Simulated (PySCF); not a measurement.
## Electronic structure of C₅H₆F₃PS in real space

```xyz
16

C    -2.5585   -0.4862    0.1233
C    -1.1616   -0.7426    0.6652
C    -0.1518    0.2223    0.1868
C     0.0138    1.2903   -0.5999
P     1.4772    0.9103    0.2985
S     2.4113    1.8170    1.7165
C     2.5957   -0.1140   -0.8262
F     3.3929   -0.8956   -0.1092
F     3.3505    0.6705   -1.5885
F     1.8656   -0.8913   -1.6294
H    -3.2673   -1.2368    0.5013
H    -2.9236    0.5071    0.4247
H    -2.5725   -0.5327   -0.9762
H    -0.8057   -1.7528    0.3970
H    -1.1454   -0.7173    1.7685
H    -0.5409    1.9560   -1.2639
```

Geometry: PBE0-D3(BJ)/def2-SVP.

The calculation used PySCF 2.14.0, PBE0/pcSseg-1, SCF density, gas phase, non-relativistic.

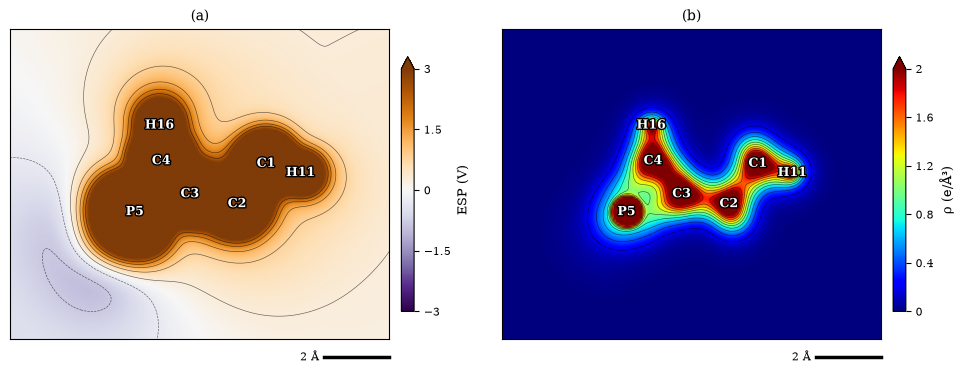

Figure 1. (a) electrostatic potential; (b) electron density on the plane of atoms C2, C3 and C4.

What do the fields say about this system?

Answer.
- Atoms in the plane: C, P and H.
- C–C (1.34 Å): ρ at the midpoint is about 2.2 e/Å³.
- C–P (1.76 Å): ρ at the midpoint is about 1.1 e/Å³.
- C–H (1.09 Å): ρ at the midpoint is about 2 e/Å³.
- C–C (1.48 Å): ρ at the midpoint is about 1.8 e/Å³.
- C–C (1.52 Å): the density is about 1.6 e/Å³ at the midpoint.
- In this plane, outside the dense part of the molecule, the potential is most negative (−0.9 V) near F8, which lies off the plane.

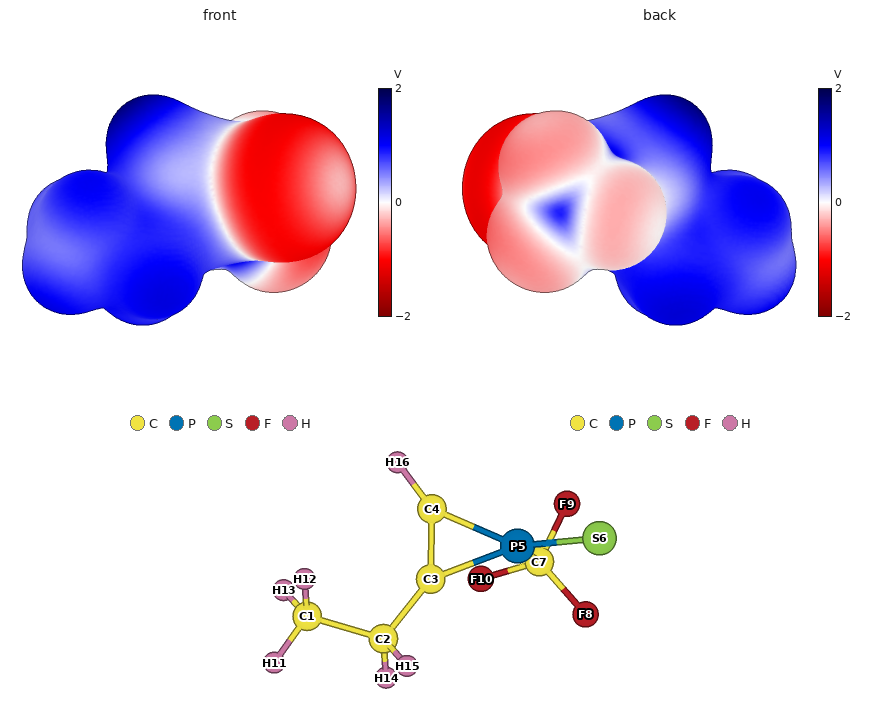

Figure 2. The electrostatic potential painted on the density surface at 0.002 e/bohr³, seen from the front and from behind; red is negative and blue positive. The bare structure is drawn below in the same view.

Describe the electrostatic potential map.

Answer. The most negative region (about −1.1 V, or −25 kcal/mol for a unit charge) lies over S6, the most positive (about +1.7 V, or +39 kcal/mol for a unit charge) over H16.

The PBE0/pcSseg-1 NMR shielding run behind this (16 atoms in its input) took 49 s of wall time on one thread of Arm Neoverse V2, with a peak memory of 0.95 GiB. The host was shared, so the time is rough.
